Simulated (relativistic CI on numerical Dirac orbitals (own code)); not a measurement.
# Relativistic CI calculation, with input and output: Os⁶⁺

Os⁶⁺. Computed at this level: Dirac-Coulomb-Breit CI, KLI orbitals optimised for each configuration, model QED (radiative potential, 1s self-energy scaled to tabulated hydrogen-like ionisation energies), valence Slater integrals scaled by 0.7, multiplet model of photoemission in the sudden approximation in a parametric crystal field (relativistic CI on numerical Dirac orbitals, in-house).

### Input
```
atom Os  Z=76  charge=6  electrons=70
nucleus A=192  rms_radius_fm=5.4126
hamiltonian dirac-coulomb  breit=on  qed=on  c_scale=1
orbitals kli  potential=per-configuration
slater_scale 0.7
correlation none
mixing on
configurations
  [Xe] 4f14 5d2
  [Xe] 4f13 5d2
end
photoemission 4f T=80 lorentz=0.25 gauss=0.5
crystal_field Oh 10Dq=58950
```

The program writes its results to a structured record and prints no log; tables and figures of this report are taken from that record.

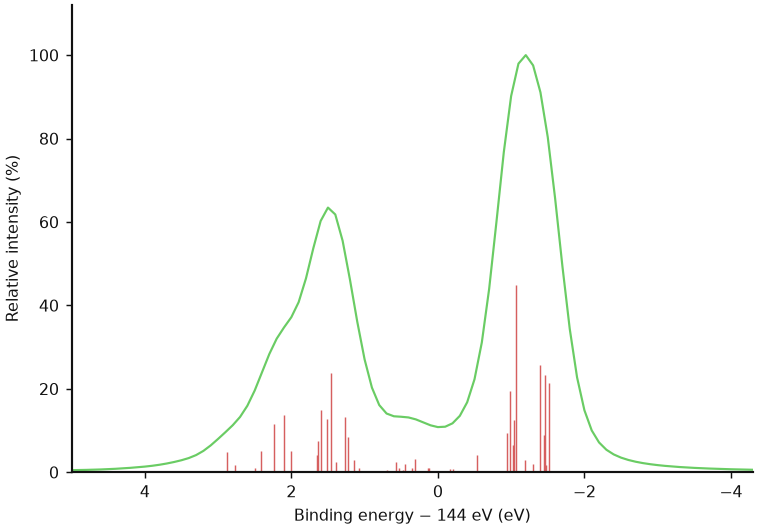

Figure 1. 4f photoemission of Os VII (Os⁶⁺), [Xe] 4f¹⁴ 5d², in a field of Oh symmetry with 10Dq = 58,950 cm⁻¹. Sticks are the strongest transitions, on a scale of their own. Multiplet model: relativistic Dirac–Coulomb–Breit theory, one configuration a step, Slater integrals scaled by 0.7, 80 K, Voigt broadening (Lorentzian 0.25 eV, Gaussian 0.5 eV full widths), computed with a radial Dirac CI code. The main maxima lie at 142.8 eV (100) and 145.5 eV (63), heights in % of the largest; the centroid is at 144.1 eV. The ground state has S = 0.95.

### Key numbers

- outcome: converged
- hardware: 1 CPU thread, shared host

### Remarks

Caveats: free-ion energies without screening by ligands, so binding energies differ from solids by tens of eV.
